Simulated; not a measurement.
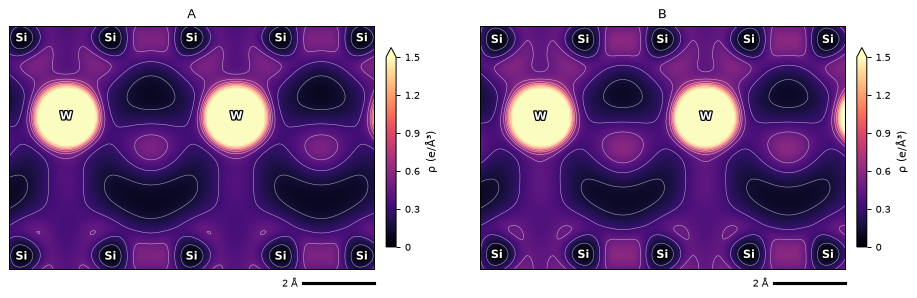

Si4W. The valence charge density (pseudo) of two cells that differ in size and shape, on the (010) plane of each (indices in the axes of the calculation cell), at one length scale and on one colour scale; one has 13.1 and the other 14.0 Å³ an atom.

Space group Ccce; a generated structure, not necessarily the stable one.

The calculation used an electronic-structure code, DFT PBE, scalar-relativistic, plane waves, PAW.

The larger cell:

```yaml
crystal:
  lattice:
    - [3.11650, -3.64681, 0.00000]
    - [3.11650, 3.64681, 0.00000]
    - [0.00000, 0.00000, 6.15230]
  atoms:
    - { symbol: Si, position: [0.50100, 0.76149, 0.14101] }
    - { symbol: Si, position: [0.49900, 0.23851, 0.14101] }
    - { symbol: Si, position: [0.23851, 0.49900, 0.85899] }
    - { symbol: Si, position: [0.76149, 0.50100, 0.85899] }
    - { symbol: Si, position: [0.00100, 0.26149, 0.35899] }
    - { symbol: Si, position: [0.73851, 0.99900, 0.64101] }
    - { symbol: Si, position: [0.99900, 0.73851, 0.35899] }
    - { symbol: Si, position: [0.26149, 0.00100, 0.64101] }
    - { symbol: W, position: [0.00000, 0.00000, 0.00000] }
    - { symbol: W, position: [0.50000, 0.50000, 0.50000] }
```

The smaller cell: a = 4.666 Å, b = 4.666 Å, c = 6.061 Å, α = 90.00°, β = 90.00°, γ = 97.15°.

### Which is the denser cell? Describe the effect of the change.

Panel B is the smaller cell, by 6 % in volume. From the larger cell to the smaller, the shortest Si–Si contact goes from 2.29 to 2.23 Å, and the density at its midpoint from 0.54 to 0.59 e/Å³; Si–W goes from 2.54 to 2.49 Å, and the density at its midpoint from 0.5 to 0.54 e/Å³; the pressure goes from 10 to 24 GPa.

Of two timed runs behind this (PBE fixed-volume relaxation; inputs of 10 atoms), the shorter needed 81 s of wall time and the longer 91 s, on one thread of Arm Neoverse V2. Launch command: `dft run input.yaml --threads 1 --pin off --max-ram 2560MiB --backend cpu --events-out ev --progress --plain --runs-dir out`. The hosts were shared, so the times are rough. The program was a development build.
